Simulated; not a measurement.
**ZrTi3H4 (Ti on 75 % of the Zr sites, one arrangement): spectral function in the small cell's zone**

Aim: the bands of ZrTi3H4 (Ti on 75 % of the Zr sites, one arrangement) unfolded onto the small cell's zone, to see what the second element does to them.

Calculated with an electronic-structure code; DFT, PBE, plane-wave PAW, default files, scalar-relativistic, in the first sound run; inputs show where later runs differ.

The structure was built from a prototype and need not be the compound's stable phase.

### Step 1. Set-up

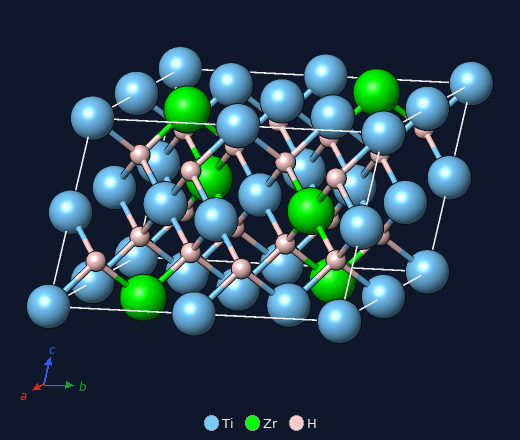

Start, viewed slightly off an axis; titanium blue, zirconium green, hydrogen pink. This picture shows the conventional cell, with its axes. Bonds to atoms that aren't drawn are left out. Some periodic images of atoms are drawn too.

### Step 2. Relaxation

Atoms near a foreign or missing neighbour move off the ideal sites, so they are relaxed first.

The input, input.yaml:

```yaml
crystal:
  lattice:
    - [6.0426351312, 0.0, 0.0]
    - [0.0, 6.0426351312, 0.0]
    - [-3.0213175656, -3.0213175656, 4.66310536]
  atoms:
    - { symbol: Ti, position: [0.5, 0.25, 0.5] }
    - { symbol: Zr, position: [0.5, 0.75, 0.5] }
    - { symbol: Ti, position: [0.0, 0.25, 0.5] }
    - { symbol: Ti, position: [0.0, 0.75, 0.5] }
    - { symbol: Ti, position: [0.0, 0.25, 0.0] }
    - { symbol: Zr, position: [0.0, 0.75, 0.0] }
    - { symbol: Ti, position: [0.5, 0.25, 0.0] }
    - { symbol: Ti, position: [0.5, 0.75, 0.0] }
    - { symbol: H, position: [0.125, 0.125, 0.25] }
    - { symbol: H, position: [0.125, 0.625, 0.25] }
    - { symbol: H, position: [0.625, 0.125, 0.25] }
    - { symbol: H, position: [0.625, 0.625, 0.25] }
    - { symbol: H, position: [0.375, 0.375, 0.75] }
    - { symbol: H, position: [0.375, 0.875, 0.75] }
    - { symbol: H, position: [0.875, 0.375, 0.75] }
    - { symbol: H, position: [0.875, 0.875, 0.75] }
kpoints:
  mp_grid: { grid: [6, 6, 6] }
scf:
  occupations: { method: fermi_dirac, width: 0.05 }
  n_extra_bands: 18
hamiltonian:
  xc: pbe
  pseudopotentials: { kind: paw }
output:
  forces: true
relax:
  f_tol: 0.04
  max_steps: 40
```

The run is started by

```console
$ dft run input.yaml --threads 4 --pin off --max-ram 12288MiB --backend cpu --events-out ev --progress --plain --runs-dir out
```

Numbers of over 12 decimals in the logs are rounded to 6 here.

What it wrote:

```text
scf.n_extra_bands = 18 over 52 filled bands (N_el = 104.0): the run solves 70 bands
Engine: dft, aarch64-unknown-linux-gnu
Pseudopotentials: kind: paw
Pseudopotential: Ti, paw, valence charge 12, recommended cutoff 420 eV (normal), Ti.paw
Pseudopotential: Zr, paw, valence charge 12, recommended cutoff 420 eV (normal), Zr.paw
Pseudopotential: H, paw, valence charge 1, recommended cutoff 420 eV (normal), H.paw
Functional definition: PBE
  parameter kappa = 0.804
  parameter beta = 0.066725
  exchange = pbe_x(kappa = kappa, mu = beta*pi^2/3)
  correlation = pbe_c(beta = beta)
Crystal: 16 atoms, lattice volume = 170.266 Å³
Basis set: ecut = 420 eV, 3375 PW (Γ), exchange–correlation on 90×90×90 points (8 copies of the dense FFT grid, shifted against one another)
Bands: 70, of which v1, the nominal top of the filled ones, is band 52 counted from 1 (51 counted from 0)
Symmetry: 4 space group operations
Space group: C2/c (ITA 15), of the structure as read, at distance tolerance 5.5e-5 Å
k-points: 68 of 216
Non-local potential: Ti, projectors of the file, l = 0: 3, l = 1: 2, l = 2: 3, l = 3: 1
Non-local potential: Zr, projectors of the file, l = 0: 3, l = 1: 2, l = 2: 2, l = 3: 2
Non-local potential: H, projectors of the file, l = 0: 2, l = 1: 1
PAW form: soft (Blöchl's): semilocal exchange-correlation on the pseudo side does not see the compensation charge
PAW one-centre angular grid: Ti, 590 points (default); XC on 64 Gauss nodes
PAW one-centre angular grid: Zr, 590 points (default); XC on 64 Gauss nodes
PAW one-centre angular grid: H, 110 points (default); XC on 64 Gauss nodes
Initial density: superposition of atomic densities (neutral atoms: chi_scale 0, normalization atom), corrected by the library's trained network
Initial wavefunctions: pseudopotential atomic-orbital guess
Functional: x = pbe(κ = 0.804, μ = 0.219515), c = pbe(β = 0.066725)
SCF iter   1: F=—  HF=-23498.174911 eV  |F-HF|=—  |Δ(HF+E_count)|=         —  Δρ=1.00e-2  dr2=1.84e-1  ethr=1.77e-3  ⟨swp⟩=5.6  Hψ=18376  notcnv=0  defer=38
preconditioner: auto → Kerker (q_TF=auto, 2.513 Å⁻¹)  [metal: Δε(μ)=0.012 eV  Ē_g=4.670 eV  σ=0.050 eV  W_gap=0.06  n_scr=58 (ndim 8)  ℏωp=18.0 eV  f_vac=0.000  D(μ)=8.49/eV (n_scr^D=64)]
SCF iter   2: F=—  HF=-23498.157679 eV  |F-HF|=—  |Δ(HF+E_count)|=   1.72e-2  Δρ=5.32e-3  dr2=5.07e-2  ethr=1.77e-4  ⟨swp⟩=2.0  Hψ=6373  notcnv=0  defer=226
SCF iter   3: F=—  HF=-23498.151854 eV  |F-HF|=—  |Δ(HF+E_count)|=   5.82e-3  Δρ=9.90e-4  dr2=2.03e-3  ethr=4.88e-5  ⟨swp⟩=2.0  Hψ=5913  notcnv=0  defer=226
SCF iter   4: F=—  HF=-23498.151692 eV  |F-HF|=—  |Δ(HF+E_count)|=   1.62e-4  Δρ=3.00e-4  dr2=1.80e-4  ethr=1.95e-6  ⟨swp⟩=2.0  Hψ=5305  notcnv=0  defer=226
iter 5 did not close the SCF: its close was put off for the readings that it lacked (scf_convergence_deferred on its scf_iter line)
SCF iter   5: F=-23498.151658 eV  HF=-23498.151661 eV  |F-HF|=2.81e-6  |Δ(HF+E_count)|=   3.09e-5  Δρ=7.21e-5  dr2=8.77e-6  ethr=1.73e-7  ⟨swp⟩=2.0  Hψ=5346  notcnv=0  defer=226
SCF iter   6: F=-23498.151661 eV  HF=-23498.151661 eV  |F-HF|=7.05e-9  |Δ(HF+E_count)|=   6.39e-9  Δρ=1.40e-5  dr2=2.55e-7  ethr=8.43e-9  ⟨swp⟩=1.8  Hψ=13198  notcnv=0
SCF 1 converged in 6 iterations: F = -23498.151661 eV  dr2 = 2.55e-7
  greatest PAW one-centre occupation: 0.999 electrons in one spin orbital (limit 2), on the Ti atom at site 4 (counted from 0), in its partial waves of l = 0
relax step   1: F+E_penalty+E_count = -23498.15166122 eV  Δ(F+E_penalty+E_count) = +0.000e0 eV  max|allowed force component| = 6.510e-1 eV/Å  Δτ_max = 0.0000 Å  (6 SCF iters, dr2 threshold 4.00e-5 eV, accepted)
Initial density: handed on by an earlier stage of this run
Initial wavefunctions: those handed on with the density
iter 1 solved again at ethr=1.11e-3 eV; its pass at ethr=3.10e-3 eV (dr2=1.16e0 eV) is discarded
SCF iter   1: F=—  HF=-23498.519457 eV  |F-HF|=—  |Δ(HF+E_count)|=         —  Δρ=1.98e-2  dr2=1.14e0  ethr=1.11e-3  ⟨swp⟩=1.1  Hψ=14161  notcnv=0  defer=217
preconditioner: auto → Kerker (q_TF=auto, 2.513 Å⁻¹)  [metal: Δε(μ)=0.029 eV  Ē_g=4.610 eV  σ=0.050 eV  W_gap=0.14  n_scr=58 (ndim 8)  ℏωp=18.0 eV  f_vac=0.000  D(μ)=8.76/eV (n_scr^D=64)]
SCF iter   2: F=—  HF=-23498.408176 eV  |F-HF|=—  |Δ(HF+E_count)|=   1.11e-1  Δρ=1.07e-2  dr2=2.81e-1  ethr=1.10e-3  ⟨swp⟩=2.0  Hψ=5322  notcnv=0  defer=217
SCF iter   3: F=—  HF=-23498.364264 eV  |F-HF|=—  |Δ(HF+E_count)|=   4.39e-2  Δρ=1.57e-3  dr2=3.65e-3  ethr=2.70e-4  ⟨swp⟩=2.2  Hψ=6839  notcnv=0  defer=217
SCF iter   4: F=—  HF=-23498.363686 eV  |F-HF|=—  |Δ(HF+E_count)|=   5.78e-4  Δρ=3.68e-4  dr2=2.08e-4  ethr=3.51e-6  ⟨swp⟩=2.3  Hψ=6726  notcnv=0  defer=217
iter 5 did not close the SCF: its close was put off for the readings that it lacked (scf_convergence_deferred on its scf_iter line)
SCF iter   5: F=-23498.363672 eV  HF=-23498.363678 eV  |F-HF|=6.48e-6  |Δ(HF+E_count)|=   8.17e-6  Δρ=8.96e-5  dr2=1.40e-5  ethr=2.00e-7  ⟨swp⟩=2.7  Hψ=7718  notcnv=0  defer=217
SCF iter   6: F=-23498.363678 eV  HF=-23498.363679 eV  |F-HF|=4.84e-7  |Δ(HF+E_count)|=   5.17e-7  Δρ=2.23e-5  dr2=9.50e-7  ethr=1.34e-8  ⟨swp⟩=2.0  Hψ=14086  notcnv=0
SCF 2 converged in 6 iterations: F = -23498.363678 eV  dr2 = 9.50e-7
  greatest PAW one-centre occupation: 0.999 electrons in one spin orbital (limit 2), on the Ti atom at site 6 (counted from 0), in its partial waves of l = 0
relax step   2: F+E_penalty+E_count = -23498.36367825 eV  Δ(F+E_penalty+E_count) = -2.120e-1 eV  max|allowed force component| = 2.715e-1 eV/Å  Δτ_max = 0.1811 Å  (6 SCF iters, dr2 threshold 2.65e-5 eV, accepted)
SCF iter   1: F=—  HF=-23498.432195 eV  |F-HF|=—  |Δ(HF+E_count)|=         —  Δρ=6.39e-3  dr2=1.13e-1  ethr=1.19e-3  ⟨swp⟩=2.2  Hψ=7737  notcnv=0  defer=219
preconditioner: auto → Kerker (q_TF=auto, 2.513 Å⁻¹)  [metal: Δε(μ)=0.024 eV  Ē_g=4.642 eV  σ=0.050 eV  W_gap=0.12  n_scr=58 (ndim 8)  ℏωp=18.0 eV  f_vac=0.000  D(μ)=8.67/eV (n_scr^D=64)]
SCF iter   2: F=—  HF=-23498.421452 eV  |F-HF|=—  |Δ(HF+E_count)|=   1.07e-2  Δρ=3.45e-3  dr2=2.75e-2  ethr=1.08e-4  ⟨swp⟩=1.0  Hψ=5510  notcnv=0  defer=219
SCF iter   3: F=—  HF=-23498.416945 eV  |F-HF|=—  |Δ(HF+E_count)|=   4.51e-3  Δρ=4.93e-4  dr2=3.64e-4  ethr=2.64e-5  ⟨swp⟩=2.0  Hψ=5729  notcnv=0  defer=219
SCF iter   4: F=—  HF=-23498.416988 eV  |F-HF|=—  |Δ(HF+E_count)|=   4.30e-5  Δρ=9.83e-5  dr2=1.47e-5  ethr=3.50e-7  ⟨swp⟩=2.0  Hψ=5591  notcnv=0  defer=219
iter 5 did not close the SCF: its close was put off for the readings that it lacked (scf_convergence_deferred on its scf_iter line)
SCF iter   5: F=-23498.416988 eV  HF=-23498.416989 eV  |F-HF|=3.90e-7  |Δ(HF+E_count)|=   6.71e-7  Δρ=2.49e-5  dr2=9.34e-7  ethr=1.42e-8  ⟨swp⟩=2.1  Hψ=5859  notcnv=0  defer=219
SCF iter   6: F=-23498.416989 eV  HF=-23498.416989 eV  |F-HF|=3.43e-8  |Δ(HF+E_count)|=   3.88e-8  Δρ=5.79e-6  dr2=6.36e-8  ethr=8.98e-10  ⟨swp⟩=2.0  Hψ=13835  notcnv=0
SCF 3 converged in 6 iterations: F = -23498.416989 eV  dr2 = 6.36e-8
relax step   3: F+E_penalty+E_count = -23498.41698859 eV  Δ(F+E_penalty+E_count) = -5.331e-2 eV  max|allowed force component| = 5.164e-3 eV/Å  Δτ_max = 0.0549 Å  (6 SCF iters, dr2 threshold 4.61e-6 eV, accepted)
iter 1 solved again at ethr=6.17e-11 eV; its pass at ethr=3.10e-3 eV (dr2=6.41e-8 eV) is discarded
SCF iter   1: F=—  HF=-23498.416987 eV  |F-HF|=—  |Δ(HF+E_count)|=         —  Δρ=5.81e-6  dr2=6.40e-8  ethr=6.17e-11  ⟨swp⟩=1.0  Hψ=11562  notcnv=0  defer=219
preconditioner: auto → Kerker (q_TF=auto, 2.513 Å⁻¹)  [metal: Δε(μ)=0.002 eV  Ē_g=4.631 eV  σ=0.050 eV  W_gap=0.01  n_scr=58 (ndim 8)  ℏωp=18.0 eV  f_vac=0.000  D(μ)=8.71/eV (n_scr^D=64)]
iter 2 did not close the SCF: its close was put off for the readings that it lacked (scf_convergence_deferred on its scf_iter line)
SCF iter   2: F=-23498.416989 eV  HF=-23498.416989 eV  |F-HF|=6.10e-9  |Δ(HF+E_count)|=   1.59e-6  Δρ=3.20e-6  dr2=1.86e-8  ethr=6.15e-11  ⟨swp⟩=2.0  Hψ=5897  notcnv=0  defer=219
iter 3 did not close the SCF: its close was put off for the readings that it lacked (scf_convergence_deferred on its scf_iter line)
SCF iter   3: F=-23498.416989 eV  HF=-23498.416989 eV  |F-HF|=2.98e-10  |Δ(HF+E_count)|=  3.49e-10  Δρ=8.74e-7  dr2=1.40e-9  ethr=1.79e-11  ⟨swp⟩=1.6  Hψ=4631  notcnv=0  defer=219
iter 4 did not close the SCF: its close was put off for the readings that it lacked (scf_convergence_deferred on its scf_iter line)
SCF iter   4: F=-23498.416989 eV  HF=-23498.416989 eV  |F-HF|=1.09e-11  |Δ(HF+E_count)|=  1.09e-11  Δρ=1.33e-7  dr2=3.68e-11  ethr=1.35e-12  ⟨swp⟩=2.0  Hψ=5340  notcnv=0  defer=219
iter 5 did not close the SCF: its close was put off for the readings that it lacked (scf_convergence_deferred on its scf_iter line)
SCF iter   5: F=-23498.416989 eV  HF=-23498.416989 eV  |F-HF|=3.64e-12  |Δ(HF+E_count)|=    0.00e0  Δρ=3.01e-8  dr2=1.37e-12  ethr=1.00e-12  ⟨swp⟩=1.0  Hψ=4540  notcnv=0  defer=219
SCF iter   6: F=-23498.416989 eV  HF=-23498.416989 eV  |F-HF|=3.64e-12  |Δ(HF+E_count)|=    0.00e0  Δρ=7.30e-9  dr2=9.08e-14  ethr=1.00e-12  ⟨swp⟩=1.0  Hψ=9572  notcnv=0
SCF 4 converged in 6 iterations: F = -23498.416989 eV  dr2 = 9.08e-14
  greatest PAW one-centre occupation: 0.999 electrons in one spin orbital (limit 2), on the Ti atom at site 2 (counted from 0), in its partial waves of l = 0
relax step   4: F+E_penalty+E_count = -23498.41698863 eV  Δ(F+E_penalty+E_count) = -3.200e-8 eV  max|allowed force component| = 5.156e-3 eV/Å  Δτ_max = 0.0000 Å  (6 SCF iters, accepted)
SCF converged after 6 iterations
Free energy (F): -23498.416989 eV
Harris-Foulkes:  -23498.416989 eV  (|F-HF|=3.64e-12)
Internal energy: -23498.342949 eV  (E = F + TS)
E sigma→0 (E₀):  -23498.379969 eV
Entropy (-TS):   -0.074039 eV (-4.627 meV/atom)
Fermi energy:    12.355890 eV
--- Per-component energies (eV) ---
  E_band       = -1232.976026
  E_kinetic    = 2420.832147
  E_local      = -6531.122157  (includes V_loc(G=0)·N_el)
  E_nonlocal   = 215.787455
  E_hartree    = 2533.059168
  E_xc         = -987.361164
  E_vxc        = -1216.537026  (∫ρ·V_xc dr)
  E_paw        = -12196.103421  (= ΣΔE_a)
  E_vpaw       = -1188.045218  (= ΣTr[D̂ρ^β])
  E_aug_tail   = -0.009555  (compensation charges beyond the density's cutoff)
  E_ewald      = -8953.425423
  E_smearing   = -0.074039  (= −TS)
  E_closure    = -0.000000  (closes the sum)
  Σ components = -23498.416989   (vs F -23498.416989, Δ=0.00e0)
--- Forces (eV/Å), atoms counted from 1 ---
  atom   1  Ti    -0.00000000     0.00000000     0.00000000
  atom   2  Zr     0.00000000     0.00000000     0.00000000
  atom   3  Ti     0.00000000    -0.00000000     0.00000000
  atom   4  Ti    -0.00000000    -0.00000000     0.00000000
  atom   5  Ti     0.00000000     0.00000000    -0.00000000
  atom   6  Zr    -0.00000000     0.00000000     0.00000000
  atom   7  Ti    -0.00000000    -0.00000000    -0.00000000
  atom   8  Ti    -0.00000000     0.00000000    -0.00000000
  atom   9  H      0.00015447     0.00515625     0.00458580
  atom  10  H      0.00487097     0.00487097     0.00000000
  atom  11  H     -0.00084662    -0.00084662     0.00000000
  atom  12  H      0.00515625     0.00015447    -0.00458580
  atom  13  H      0.00084662     0.00084662     0.00000000
  atom  14  H     -0.00515625    -0.00015447     0.00458580
  atom  15  H     -0.00015447    -0.00515625    -0.00458580
  atom  16  H     -0.00487097    -0.00487097     0.00000000
  max |Σ_I F_I| component: 8.67e-19 eV/Å
--- Relaxed structure (4 steps of the walk, 4 accepted, 0 SCFs on fresh bases) ---
  F+E_penalty+E_count = -23498.41698863 eV   max|allowed force component| = 5.156e-3 eV/Å
  atoms:
    - { symbol: Ti, position: [0.5, 0.250000, 0.500000] }
    - { symbol: Zr, position: [0.5, 0.750000, 0.500000] }
    - { symbol: Ti, position: [-2.7755575615628914e-17, 0.250000, 0.500000] }
    - { symbol: Ti, position: [-2.7755575615628914e-17, 0.750000, 0.500000] }
    - { symbol: Ti, position: [3.103312730991329e-19, 0.25, 0] }
    - { symbol: Zr, position: [3.103312730991333e-19, 0.750000, 0] }
    - { symbol: Ti, position: [0.5, 0.25, 0] }
    - { symbol: Ti, position: [0.5, 0.750000, 0] }
    - { symbol: H, position: [0.130856, 0.144918, 0.261619] }
    - { symbol: H, position: [0.110225, 0.610225, 0.250000] }
    - { symbol: H, position: [0.624900, 0.124900, 0.250000] }
    - { symbol: H, position: [0.633298, 0.619236, 0.238381] }
    - { symbol: H, position: [0.375100, 0.375100, 0.75] }
    - { symbol: H, position: [0.366702, 0.880764, 0.761619] }
    - { symbol: H, position: [0.869144, 0.355082, 0.738381] }
    - { symbol: H, position: [0.889775, 0.889775, 0.75] }
```

The job ended after 38 s (4 threads of Arm Neoverse V1, shared host; peak memory 1 GiB).

The steps of the relaxation:

```csv
step,energy less that of the first step (eV),largest force component (eV/Å)
1,0.0000,0.6510
2,-0.2120,0.2715
3,-0.2653,0.0052
4,-0.2653,0.0052
```

The run keeps the 4 symmetry operations that it works with, so distortions that break them were not tested.

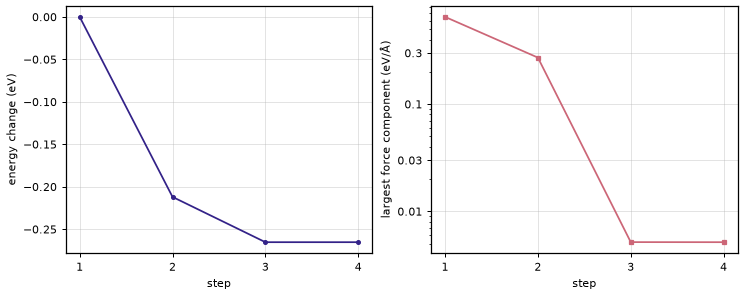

Energy and largest force along the relaxation.

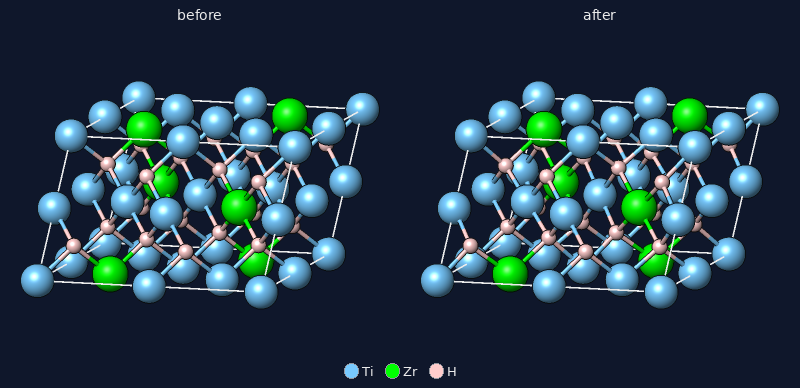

Before and after, at one scale. Bonds to atoms that aren't drawn are left out.

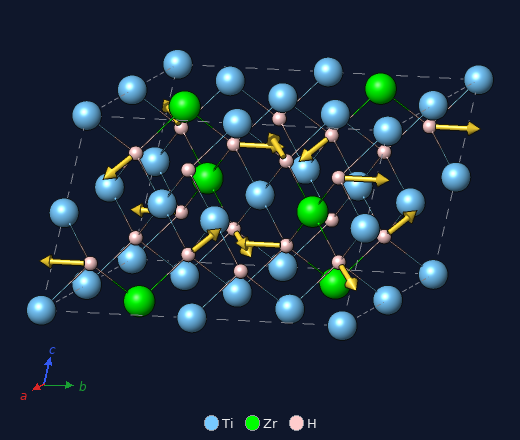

Displacements in the relaxation, exaggerated; the longest in the cell stands for 0.13 Å. Bonds to atoms that aren't drawn are left out. Some periodic images of atoms are drawn too.

The atoms that moved most (Å):

```csv
atom,dx,dy,dz,length
H10,-0.089,-0.089,0.000,0.126
H16,0.089,0.089,0.000,0.126
H15,0.000,-0.085,-0.054,0.101
H14,-0.085,0.000,0.054,0.101
H12,0.085,0.000,-0.054,0.101
H9,0.000,0.085,0.054,0.101
```

Numbers from this step:

```
free energy             : -23498.4170 eV
energy at zero smearing : -23498.3800 eV
smearing term TS        : 0.07404 eV
Fermi energy            : 12.36 eV
symmetry operations     : 4
```

The relaxation ends 17 meV an atom lower, with a largest force component of 0.0052 eV/Å.

(Continued in part 2 of 3.)

[Logs are printed without paths, hosts, clocks, repeated set-up lines and the standing remarks that a program may print on its own settings, such as how far it seeks lower states.]

[Hosts, paths, dates, database ids (printed as entryN), source tags and the programs' standing remarks are cut or masked in the printed files.]

[Maps of the electrostatic potential energy from the program leave out the sawtooth potential of an applied field or a dipole correction, so their vacuum need not be flat; work functions include it.]
